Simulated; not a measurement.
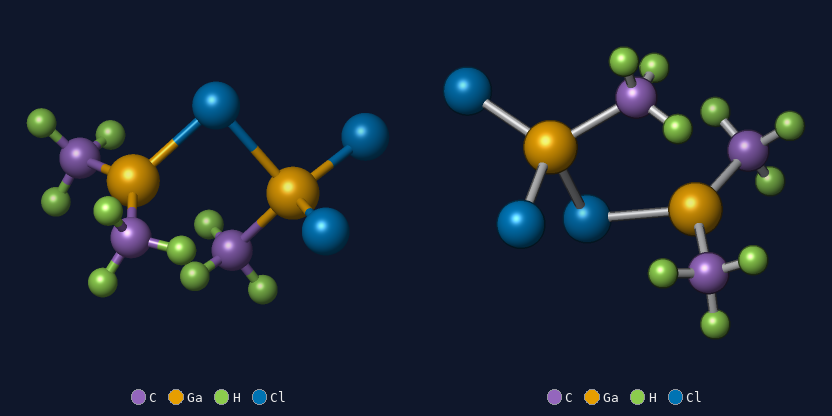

The same structure drawn twice, from different directions.

The geometry was computed by an optimisation with PBE0-D4/def2-TZVP. No frequency run is at hand to confirm it as a minimum.

**Give the formula.**

C₃H₉Cl₃Ga₂, 17 atoms: 3 carbon, 9 hydrogen, 3 chlorine and 2 gallium.

**How many bonds of each kind are drawn?**

9 C–H, 4 Cl–Ga, 3 C–Ga. Sticks follow a distance rule.

**Which point group does it belong to?**

C1.

More results for the same structure follow; atom numbers are the same in all pictures, views and colours differ.

**Geometry**

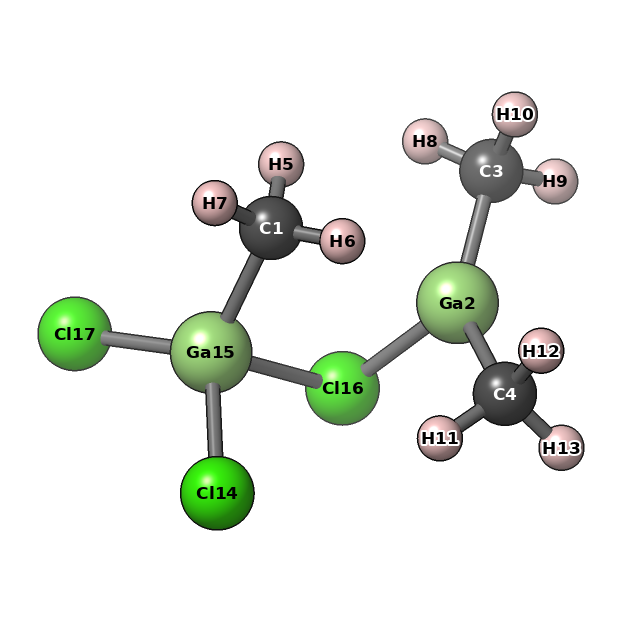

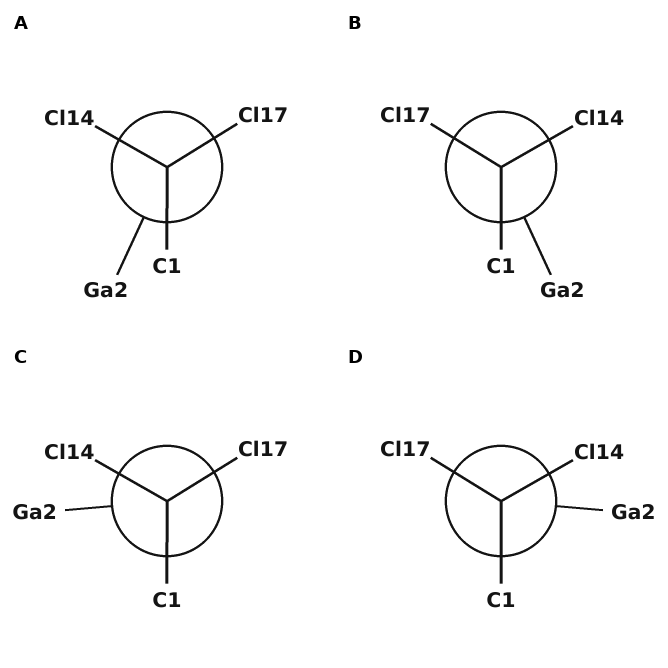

Distant atoms are faded towards the background colour. Bonds that would overlap in a projection are set slightly apart. No frequency run is at hand to confirm it as a minimum.

**Which Newman projection shows the view along Ga15–Cl16, with Ga15 in front?**

A. The torsion angle Cl14–Ga15–Cl16–Ga2 is −95°, about perpendicular.

**Electronic properties**

No frequency run is at hand to confirm it as a minimum. Level of theory: RKS PBE0-D4/def2-TZVPP.

Computed properties:

- HOMO energy (Kohn–Sham orbital): −8.23 eV
- LUMO energy (Kohn–Sham orbital): −1.26 eV
- HOMO–LUMO gap: 6.97 eV
- dispersion correction: −53.3 kJ/mol

**Dipole moment**

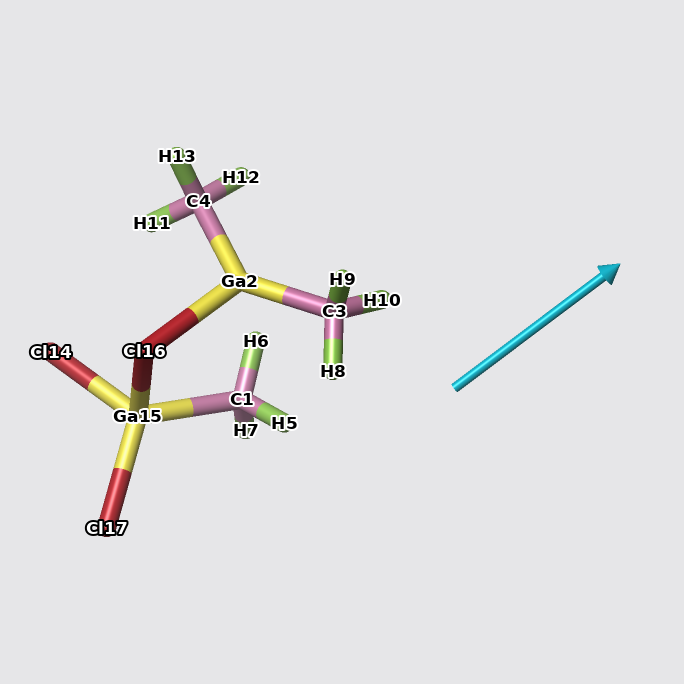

The arrow beside the molecule shows the direction of the dipole moment, from the negative to the positive end (its length means nothing). No frequency run is at hand to confirm it as a minimum. Method: RKS PBE0-D4/def2-TZVP.

**Estimate the dipole moment.**

6.91 D; it points from the side of Cl17 to the side of H9, H10 (the outermost atoms at the two ends).

**Charges**

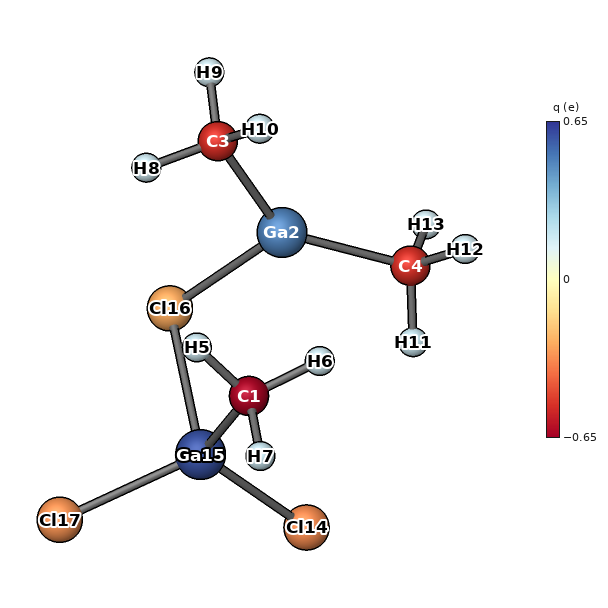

Atoms are coloured by their Mulliken charges. No frequency run is at hand to confirm it as a minimum. Method: RKS PBE0-D4/def2-TZVP.

List the Mulliken charges.

```
atom  value (e)
  C1      −0.62
 Ga2       0.48
  C3      −0.52
  C4      −0.52
  H5       0.17
  H6       0.17
  H7       0.18
  H8       0.17
  H9       0.16
 H10       0.16
 H11       0.18
 H12       0.15
 H13       0.16
Cl14      −0.32
Ga15       0.59
Cl16      −0.26
Cl17      −0.31
```

Mulliken values depend strongly on the basis set and can even reverse the polarity of a bond.

Wall times with 17 atoms in the input: PBE0-D4/def2-TZVPP, 1.9 s; PBE0-D4/def2-TZVP relaxation, 14 s. They ran on one NVIDIA H100 GPU, with 11 threads of AMD EPYC 7R13. Launch command: `dft run in.yaml --threads 11 --pin off --events-out ev --progress --plain --max-ram 120832MiB --backend cuda --devices 0, --max-vram 75GiB`. The times give a sense of scale, and aren't a controlled comparison. The hosts were shared, so the times are rough. The program was a development build.
